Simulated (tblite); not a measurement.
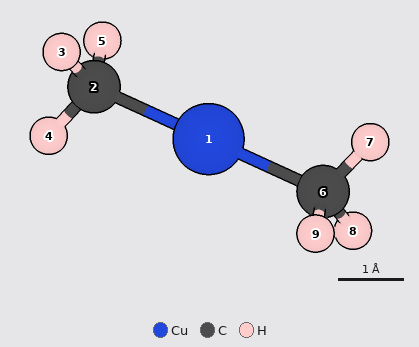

*The input geometry (ball-and-stick view, seen at a tilt; atoms are numbered from 1 in the order of the input). Sticks mark near contacts.*

**Energy and gradient calculation, with input and output: C₂H₆Cu**

The run: energy and gradient calculation of C₂H₆Cu, multiplicity 2. Method and program: GFN2-xTB, R-SCC (tblite 0.8.0).

The geometry comes from this level: GFN2-xTB.

**Input (run.py)**
```python
"""GFN2-xTB energy and gradient with ASE"""
import json
import numpy as np
from ase.io import read
from tblite.ase import TBLite
from ase.units import kJ, mol as mol_
from ase.units import Debye

system = read("geom.xyz")
start = system.get_positions()

system.calc = TBLite(method="GFN2-xTB", multiplicity=2, accuracy=0.1, verbosity=0)
print(f"Energy: {system.get_potential_energy() / (kJ / mol_):.6f} kJ/mol")
print(f"Dipole: {np.linalg.norm(system.get_dipole_moment()) / Debye:.4f} D")
print("Charges:", np.round(system.get_charges(), 4))
print("Forces (eV/angstrom):")
for a, F in zip(system, system.get_forces()):
    print(f"{a.symbol:<2} {F[0]:11.6f} {F[1]:11.6f} {F[2]:11.6f}")
json.dump(dict(energy=system.get_potential_energy(), forces=system.get_forces().tolist(), dipole=system.get_dipole_moment().tolist(), charges=system.get_charges().tolist(),
               symbols=system.get_chemical_symbols(), start=start.tolist(), final=system.positions.tolist()), open("results.json", "w"))
```

**File geom.xyz**
```
9

Cu    -0.000380    -0.000180     0.000110
C     -0.003480    -0.014270     2.046010
H     -0.437410     0.901540     2.465530
H      1.007770    -0.102610     2.461190
H     -0.583110    -0.852130     2.451970
C      0.003420     0.014320    -2.045940
H     -1.011570     0.019380    -2.461450
H      0.511810    -0.862460    -2.465150
H      0.512940     0.896430    -2.452260
```

Run on 1 thread of Intel Xeon @ 2.50GHz (Skylake/Cascade Lake), 189 GiB of memory available, shared host.

Launch command:
```bash
python run.py
```

**What the program printed**
```
Energy: -29313.442041 kJ/mol
Dipole: 0.0012 D
Charges: [ 0.0553 -0.1691  0.0472  0.0471  0.0472 -0.1691  0.0472  0.0472  0.0471]
Forces (eV/angstrom):
Cu    0.003156    0.001874   -0.001747
C    -0.000183   -0.003229   -0.110967
H    -0.005409    0.012792   -0.045167
H     0.019359    0.003950   -0.047015
H    -0.015348   -0.013414   -0.043626
C     0.001715    0.003651    0.110341
H    -0.016767   -0.006512    0.044883
H     0.002676   -0.016539    0.045818
H     0.010800    0.017426    0.047481
```

**Key numbers**

- outcome: converged
- total energy: −11.164900 hartree
- largest force: 0.111 eV/Å
- dipole moment: 0.00 D
- wall time: 2.6 s
- peak memory: 0.084 GiB

Also noted for this run: no spin polarisation.
